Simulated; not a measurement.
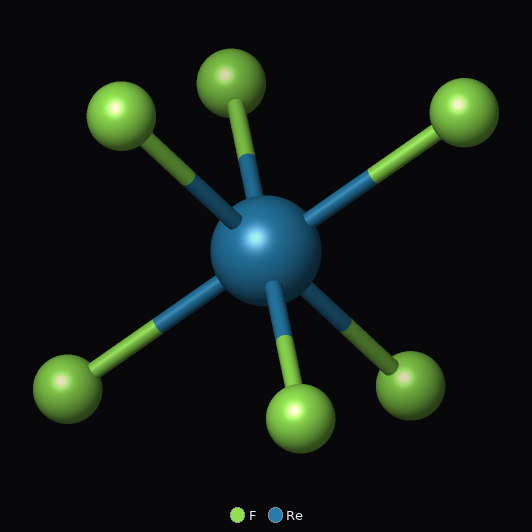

Starting geometry of the run.

The calculation was set up as follows.

```yaml
crystal:
  periodic: [false, false, false]
  atoms:
    - {symbol: F, position_ang: [-0.754218, -0.944693, 1.373513]}
    - {symbol: Re, position_ang: [0.000010, 0.000031, 0.000012]}
    - {symbol: F, position_ang: [1.117928, 0.774017, 1.224594]}
    - {symbol: F, position_ang: [-1.117823, -0.774090, -1.224571]}
    - {symbol: F, position_ang: [0.754157, 0.944733, -1.373537]}
    - {symbol: F, position_ang: [-1.274630, 1.286393, 0.263105]}
    - {symbol: F, position_ang: [1.274585, -1.286393, -0.263118]}
basis:
  gaussian: {orbitals: def2-SVP}
magnetization: {spin_polarized: true, initial_magnetization: 1}
hamiltonian: {xc: {name: revPBE}}
md: {timestep: 0.5 fs, n_steps: 50, ensemble: nvt_langevin, temperature: 1500, initial_velocities: maxwell_boltzmann, friction: 0.01, seed: 96}
```

It was started with:

```sh
dft run in.yaml --threads 2 --pin off --events-out ev --progress --plain --max-ram 32768MiB --backend cpu
```

Result (its end):

```
mean field -18419.11231761 eV, -676.8898927493 hartree, gradient 5.2e-6 eV, S^2 0.753343; 8 other end points of the search recorded, 0 dependent functions left out
the calculation of the forces begins
reference -18419.11239649 eV, -676.8898956482 hartree; 35, 34 occupied and 81, 82 virtual orbitals, 1185 factors
md step    50: t =    25.00 fs  T =  1220.6 K  F+E_penalty+E_count = -18419.11231761 eV  E_kin = 1.104404 eV  (198 SCF iters)
Total energy: -18419.11239649 eV, -676.8898956482 hartree
Atom 0 at    -0.935837    -0.885062     1.530641 Å, force     2.185911     1.125865    -2.105586 eV/Å
Atom 1 at     0.085310     0.023260     0.014561 Å, force    -2.712117    -0.385325     0.217044 eV/Å
Atom 2 at     1.377821     0.950113     1.065386 Å, force    -1.131497    -0.686227    -0.622020 eV/Å
Atom 3 at    -1.173217    -0.949583    -1.087352 Å, force     1.779471     0.399283     0.574455 eV/Å
Atom 4 at     0.603330     1.220891    -1.458011 Å, force    -0.461675    -1.750997     1.646148 eV/Å
Atom 5 at    -1.480092     1.139903     0.105261 Å, force     1.805839    -0.210792     0.240553 eV/Å
Atom 6 at     1.367365    -1.422372    -0.091085 Å, force    -1.465931     1.508192     0.049407 eV/Å
Dipole moment:     0.229746     0.065909    -0.013823 e Å
```

The calculation finished and met its thresholds.

Time and hardware: the run behind this (7 atoms in its input) took 6.8 min of wall time on 2 threads of AMD EPYC 7R13. The host was shared, so the time is rough. The program was a development build.
